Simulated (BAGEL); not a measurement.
# C3H6O (oxetane): levels of theory compared

Aim: a comparison of 3 runs (B3LYP/6-31G*, PBE0/6-31G*, RI-MP2/6-31G*) of C3H6O (oxetane). 

The results are computed with BAGEL 1.2.2.

1 further run of the same task is left out (set aside as unsound or not needed).

### 1 The structure to begin with

C3H6O: 10 atoms, total charge 0, spin state singlet. As SMILES, `C1COC1`. The coordinates come from a PBE0-D4/def2-TZVP relaxation.

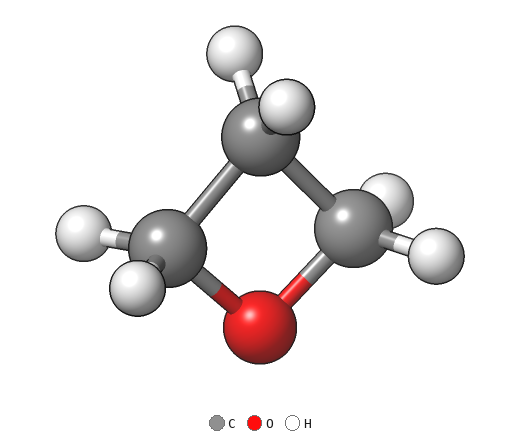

The structure, seen from a chosen angle (carbon grey, oxygen red, hydrogen white).

### 2 The energy at B3LYP/6-31G(d) (density fitting with cc-pvqz-jkfit, spherical functions) (run 1)

File job.json:

```json
{ "bagel": [

{
  "title": "molecule",
  "basis": "6-31gs.json",
  "df_basis": "cc-pvqz-jkfit",
  "angstrom": "true",
  "geometry": [
    { "atom": "C", "xyz": [      -0.599130,       0.517750,      -0.075190 ] },
    { "atom": "C", "xyz": [      -0.419380,      -0.997090,       0.061270 ] },
    { "atom": "O", "xyz": [       1.008280,      -0.871970,       0.109830 ] },
    { "atom": "C", "xyz": [       0.930030,       0.555770,       0.001820 ] },
    { "atom": "H", "xyz": [      -1.025190,       0.851830,      -1.020120 ] },
    { "atom": "H", "xyz": [      -1.121860,       1.003500,       0.747450 ] },
    { "atom": "H", "xyz": [      -0.819130,      -1.441330,       0.978800 ] },
    { "atom": "H", "xyz": [      -0.745780,      -1.595590,      -0.795340 ] },
    { "atom": "H", "xyz": [       1.348230,       1.052830,       0.883310 ] },
    { "atom": "H", "xyz": [       1.443940,       0.924300,      -0.891830 ] }
  ]
},

{ "title": "ks", "xc_func": "b3lyp" },

{ "title": "print", "file": "orbitals.molden", "orbitals": "true" }

]}
```

The basis set 6-31G* is read from a file made from the Basis Set Exchange's data (not shown).

Run with:

```console
$ BAGEL_NUM_THREADS=1 BAGEL job.json > job.out
```

The program printed:

```text
* using 1 threads per process

  ===============================================================
  ===============================================================

  *** Geometry ***

  { "atom" : "C", "xyz" : [     -1.132192,      0.978406,     -0.142089 ] },
  { "atom" : "C", "xyz" : [     -0.792513,     -1.884227,      0.115784 ] },
  { "atom" : "O", "xyz" : [      1.905373,     -1.647784,      0.207549 ] },
  { "atom" : "C", "xyz" : [      1.757502,      1.050253,      0.003439 ] },
  { "atom" : "H", "xyz" : [     -1.937328,      1.609725,     -1.927747 ] },
  { "atom" : "H", "xyz" : [     -2.120008,      1.896340,      1.412476 ] },
  { "atom" : "H", "xyz" : [     -1.547931,     -2.723719,      1.849664 ] },
  { "atom" : "H", "xyz" : [     -1.409320,     -3.015228,     -1.502975 ] },
  { "atom" : "H", "xyz" : [      2.547785,      1.989560,      1.669214 ] },
  { "atom" : "H", "xyz" : [      2.728651,      1.746674,     -1.685314 ] },

  Number of auxiliary basis functions:      730

  Since a DF basis is specified, we compute 2- and 3-index integrals:
    o Being stored without compression. Storage requirement is 0.027 GB

  Number of basis functions:       68
  Number of electrons      :       32

    * METHOD: MOLECULE                             0.60

  *** Kohn-Sham DFT ***

    * Removing 20119 points whose weight is below 1.00e-10
    * Grid points: 128941

  === Nuclear Repulsion ===
   128.7744320633

       - DIIS with orbital gradients will be used.

  === KS iteration (b3lyp / 6-31gs.json) ===
      0       -163.32148532          0.18577438           0.33
      1       -156.75399671          0.13967597           0.31
      2       -156.63676426          0.31019752           0.30
      3       -173.00298423          0.19632459           0.30
      4       -179.95974496          0.17403047           0.32
      5       -179.52243253          0.17320750           0.31
[... 14 lines of this table left out ...]
     20       -193.10140265          0.00000002           0.33
     21       -193.10140265          0.00000001           0.32
    * SCF iteration converged.

    * Permanent dipole moment:
           (    0.575630,    -0.497810,     0.063084) a.u.

    * METHOD: KS                                   7.66

    * METHOD: PRINT                                0.01

  ===============================================================
```

It took 8.4 s on 1 thread of Arm Neoverse V1, shared host; peak memory 0.41 GiB.

### 3 The energy at PBE0/6-31G(d) (density fitting with cc-pvqz-jkfit, spherical functions) (run 2)

File input.json:

```json
{ "bagel" : [

{
  "title" : "molecule",
  "basis" : "6-31gs.json",
  "df_basis" : "cc-pvqz-jkfit",
  "angstrom" : true,
  "geometry" : [
    { "atom" : "C", "xyz" : [      -0.599130,       0.517750,      -0.075190 ] },
    { "atom" : "C", "xyz" : [      -0.419380,      -0.997090,       0.061270 ] },
    { "atom" : "O", "xyz" : [       1.008280,      -0.871970,       0.109830 ] },
    { "atom" : "C", "xyz" : [       0.930030,       0.555770,       0.001820 ] },
    { "atom" : "H", "xyz" : [      -1.025190,       0.851830,      -1.020120 ] },
    { "atom" : "H", "xyz" : [      -1.121860,       1.003500,       0.747450 ] },
    { "atom" : "H", "xyz" : [      -0.819130,      -1.441330,       0.978800 ] },
    { "atom" : "H", "xyz" : [      -0.745780,      -1.595590,      -0.795340 ] },
    { "atom" : "H", "xyz" : [       1.348230,       1.052830,       0.883310 ] },
    { "atom" : "H", "xyz" : [       1.443940,       0.924300,      -0.891830 ] }
  ]
},

{
  "title" : "ks",
  "xc_func" : "pbe0"
},

{
  "title" : "print",
  "file" : "orbitals.molden",
  "orbitals" : true
}

]}
```

The basis set 6-31G* is read from a file made from the Basis Set Exchange's data (not shown).

Run with:

```console
$ BAGEL_NUM_THREADS=1 BAGEL input.json > input.out
```

The program printed:

```text
* using 1 threads per process

  ===============================================================
  ===============================================================

  *** Geometry ***

  { "atom" : "C", "xyz" : [     -1.132192,      0.978406,     -0.142089 ] },
  { "atom" : "C", "xyz" : [     -0.792513,     -1.884227,      0.115784 ] },
  { "atom" : "O", "xyz" : [      1.905373,     -1.647784,      0.207549 ] },
  { "atom" : "C", "xyz" : [      1.757502,      1.050253,      0.003439 ] },
  { "atom" : "H", "xyz" : [     -1.937328,      1.609725,     -1.927747 ] },
  { "atom" : "H", "xyz" : [     -2.120008,      1.896340,      1.412476 ] },
  { "atom" : "H", "xyz" : [     -1.547931,     -2.723719,      1.849664 ] },
  { "atom" : "H", "xyz" : [     -1.409320,     -3.015228,     -1.502975 ] },
  { "atom" : "H", "xyz" : [      2.547785,      1.989560,      1.669214 ] },
  { "atom" : "H", "xyz" : [      2.728651,      1.746674,     -1.685314 ] },

  Number of auxiliary basis functions:      730

  Since a DF basis is specified, we compute 2- and 3-index integrals:
    o Being stored without compression. Storage requirement is 0.027 GB

  Number of basis functions:       68
  Number of electrons      :       32

    * METHOD: MOLECULE                             0.57

  *** Kohn-Sham DFT ***

    * Removing 20119 points whose weight is below 1.00e-10
    * Grid points: 128941

  === Nuclear Repulsion ===
   128.7744320633

       - DIIS with orbital gradients will be used.

  === KS iteration (pbe0 / 6-31gs.json) ===
      0       -163.08076302          0.18534209           0.31
      1       -156.37900557          0.14008760           0.30
      2       -158.25116531          0.30128053           0.30
      3       -173.69399647          0.19309032           0.31
      4       -180.52484902          0.17003973           0.30
      5       -180.29009335          0.16918384           0.30
[... 15 lines of this table left out ...]
     21       -192.87825159          0.00000001           0.31
     22       -192.87825159          0.00000000           0.31
    * SCF iteration converged.

    * Permanent dipole moment:
           (    0.585687,    -0.506516,     0.064062) a.u.

    * METHOD: KS                                   7.68

    * METHOD: PRINT                                0.01

  ===============================================================
```

Run time: 8.4 s. Hardware: 1 thread of Arm Neoverse V1, shared host; peak memory 0.41 GiB.

### 4 The energy at RI-MP2/6-31G(d) (density fitting with cc-pvqz-jkfit, spherical functions) (run 3)

File input.json:

```json
{ "bagel": [

{
  "title": "molecule",
  "basis": "6-31gs.json",
  "df_basis": "cc-pvqz-jkfit",
  "angstrom": "true",
  "geometry": [
    { "atom": "C", "xyz": [      -0.599130,       0.517750,      -0.075190 ] },
    { "atom": "C", "xyz": [      -0.419380,      -0.997090,       0.061270 ] },
    { "atom": "O", "xyz": [       1.008280,      -0.871970,       0.109830 ] },
    { "atom": "C", "xyz": [       0.930030,       0.555770,       0.001820 ] },
    { "atom": "H", "xyz": [      -1.025190,       0.851830,      -1.020120 ] },
    { "atom": "H", "xyz": [      -1.121860,       1.003500,       0.747450 ] },
    { "atom": "H", "xyz": [      -0.819130,      -1.441330,       0.978800 ] },
    { "atom": "H", "xyz": [      -0.745780,      -1.595590,      -0.795340 ] },
    { "atom": "H", "xyz": [       1.348230,       1.052830,       0.883310 ] },
    { "atom": "H", "xyz": [       1.443940,       0.924300,      -0.891830 ] }
  ]
},

{ "title": "hf" },

{ "title": "mp2", "ncore": 4 }

]}
```

The basis set 6-31G* is read from a file made from the Basis Set Exchange's data (not shown).

Run with:

```console
$ BAGEL_NUM_THREADS=1 BAGEL input.json > input.out
```

The program printed:

```text
* using 1 threads per process

  ===============================================================
  ===============================================================

  *** Geometry ***

  { "atom" : "C", "xyz" : [     -1.132192,      0.978406,     -0.142089 ] },
  { "atom" : "C", "xyz" : [     -0.792513,     -1.884227,      0.115784 ] },
  { "atom" : "O", "xyz" : [      1.905373,     -1.647784,      0.207549 ] },
  { "atom" : "C", "xyz" : [      1.757502,      1.050253,      0.003439 ] },
  { "atom" : "H", "xyz" : [     -1.937328,      1.609725,     -1.927747 ] },
  { "atom" : "H", "xyz" : [     -2.120008,      1.896340,      1.412476 ] },
  { "atom" : "H", "xyz" : [     -1.547931,     -2.723719,      1.849664 ] },
  { "atom" : "H", "xyz" : [     -1.409320,     -3.015228,     -1.502975 ] },
  { "atom" : "H", "xyz" : [      2.547785,      1.989560,      1.669214 ] },
  { "atom" : "H", "xyz" : [      2.728651,      1.746674,     -1.685314 ] },

  Number of auxiliary basis functions:      730

  Since a DF basis is specified, we compute 2- and 3-index integrals:
    o Being stored without compression. Storage requirement is 0.027 GB

  Number of basis functions:       68
  Number of electrons      :       32

    * METHOD: MOLECULE                             0.58

  *** RHF ***

  === Nuclear Repulsion ===
   128.7744320633

      * DIIS with orbital gradients will be used.

  === RHF iteration (6-31gs.json) ===
      0       -191.76644364          0.01968681           0.07
      1       -191.86782563          0.01101813           0.07
      2       -191.90561061          0.00223701           0.07
      3       -191.90745554          0.00046125           0.07
      4       -191.90752125          0.00009124           0.07
      5       -191.90752642          0.00002320           0.07
      6       -191.90752690          0.00000555           0.07
      7       -191.90752692          0.00000174           0.07
      8       -191.90752693          0.00000030           0.07
      9       -191.90752693          0.00000006           0.07
     10       -191.90752693          0.00000002           0.07
     11       -191.90752693          0.00000000           0.07
    * SCF iteration converged.

    * Permanent dipole moment:
           (    0.676063,    -0.584701,     0.073017) a.u.

    * METHOD: HF                                   1.04

  *** RHF ***

  === Nuclear Repulsion ===
   128.7744320633

      * DIIS with orbital gradients will be used.

  === RHF iteration (6-31gs.json) ===
      0       -191.90752693          0.00000000           0.07
    * SCF iteration converged.

    * Permanent dipole moment:
           (    0.676063,    -0.584701,     0.073017) a.u.

  === DF-MP2 calculation ===

    * freezing 4 orbitals
    * 3-index integral transformation done
    * assembly done

      MP2 correlation energy:   -0.5565324463      0.06

      MP2 total energy:       -192.4640593726

    * METHOD: MP2                                  0.22

  ===============================================================
```

Wall time 2 s (1 thread of Arm Neoverse V1, shared host).

### 5 Overview of the runs

| run | level | frozen core orbitals | energy (Eh) | dipole moment (D) | HOMO energy (eV) | LUMO energy (eV) | wall time |
| --- | --- | --- | --- | --- | --- | --- | --- |
| 1 | B3LYP/6-31G* (density fitting with cc-pvqz-jkfit, spherical functions) | – | -193.101403 | 1.94 | -6.55 | 2.47 | 8.4 s |
| 2 | PBE0/6-31G* (density fitting with cc-pvqz-jkfit, spherical functions) | – | -192.878252 | 1.97 | -6.85 | 2.73 | 8.4 s |
| 3 | RI-MP2/6-31G* (density fitting with cc-pvqz-jkfit, spherical functions) | 4 | -192.464059 | – | – | – | 2 s |

### 6 Summary of results

| quantity | value |
| --- | --- |
| run 3: total energy | -192.46406 Eh |
| run 3: correlation energy (4 core orbitals frozen) | -556.5 mEh |

Totals of different functionals can't be ranked against each other. All runs together took 19 s, the longest 8.4 s.
